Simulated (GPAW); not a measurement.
# Charge redistribution in Ta₂N

Ta₂N (space group P3̄m1, No. 164), with a = 3.122 Å and c = 4.856 Å. The map shows the electron density less that of free, spherical, neutral atoms set at the same places, in a plane through a Ta atom and its nearest N neighbour. It comes from a PBE density from GPAW (a 550 eV cutoff and 7 × 7 × 4 k-points). The cell and the atoms were relaxed with PBE first. Red marks more electrons than in the free atoms, blue fewer; grey discs hide the 0.65 Å about each nucleus in or near the plane.

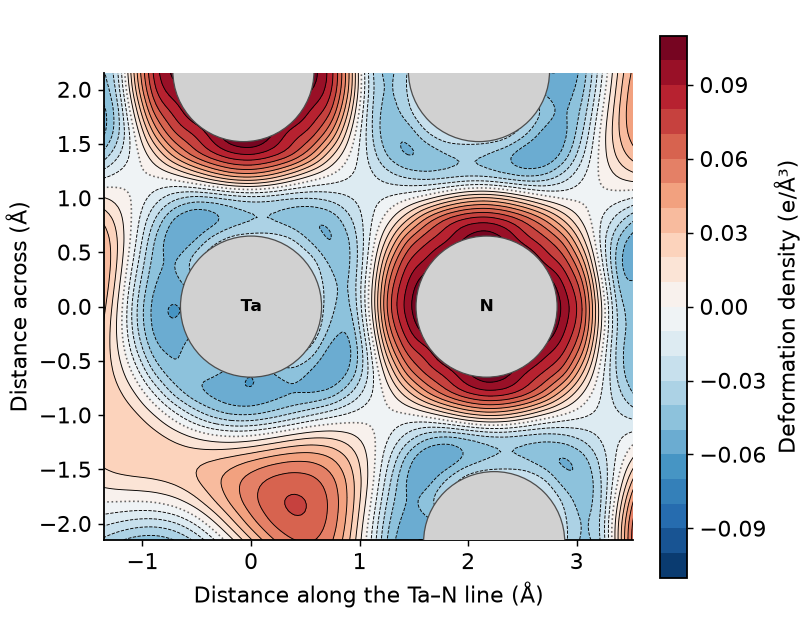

Ta and N are 2.17 Å apart. Halfway between them the deformation density is −0.002 e/Å³. A shell of extra density surrounds N, while Ta is ringed by a deficit. Counted over the region closer to an atom than to any other, the charges are N −0.36 e and Ta +0.18 e (positive where electrons were lost). The structure is taken as given: this run doesn't tell whether it is the form that the compound takes at room conditions.

Values given without a source come from calculations.

The run (GPAW, SCF and density, PBE, Ta2N, 3 atoms, k-mesh 7×7×4, cutoff 550 eV) took 9.4 s on 4 MPI ranks of Arm Neoverse V1, shared host.
